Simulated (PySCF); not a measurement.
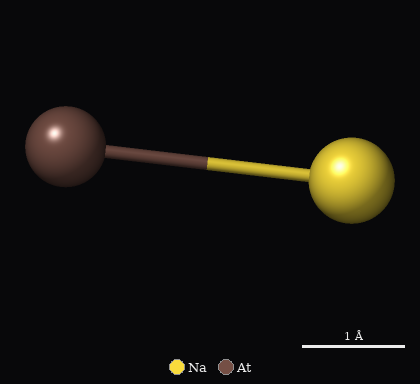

A diatomic species, drawn at its CCSD(T)/def2-SVP bond length. Charge 0, singlet. Program: PySCF 2.14.0; Na def2-SVP, At def2-SVP with ECP60; scalar-relativistic core potentials.

Give the equilibrium distance, the harmonic wavenumber and the dissociation energy to ground-configuration atoms with CCSD(T)/def2-SVP; M06-L/def2-SVP; PBE/def2-SVP.

The species is NaAt.

| level | r_e (Å) | ω_e (cm⁻¹) | D_e (eV) |
| --- | --- | --- | --- |
| CCSD(T)/def2-SVP | 2.842 | 231 | 2.87 |
| M06-L/def2-SVP | 2.858 | 219 | 3.43 |
| PBE/def2-SVP | 2.812 | 231 | 2.97 |
